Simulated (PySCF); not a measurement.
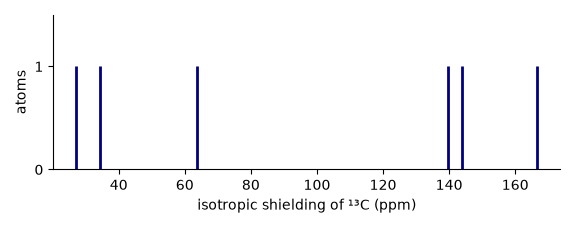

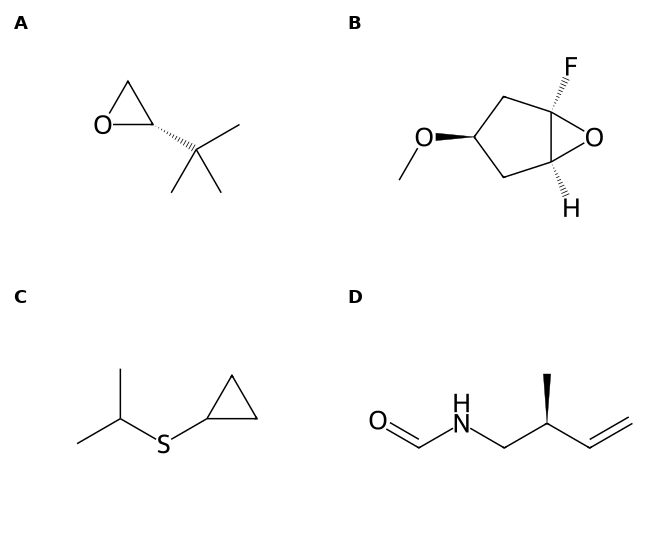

The sticks are computed shieldings of one of the molecules, for one fixed geometry (GFN2-xTB) with near-equal lines merged to their mean. Low shielding means a high chemical shift. Method: GIAO PBE0/pcSseg-1 NMR shielding, non-relativistic, gas phase (PySCF 2.14.0).

### Which molecule gives this pattern?

D, `C=C[C@H](C)CNC=O`. Its 6 C atoms give lines at 27.1, 34.4, 63.8, 139.7, 143.9, 166.6 ppm.

Cost: 4 timed runs behind this (PBE0/pcSseg-1 NMR shielding) needed 30 to 83 s of wall time each, on one thread of Intel Xeon Platinum 8488C (where recorded). Some shared hosts.
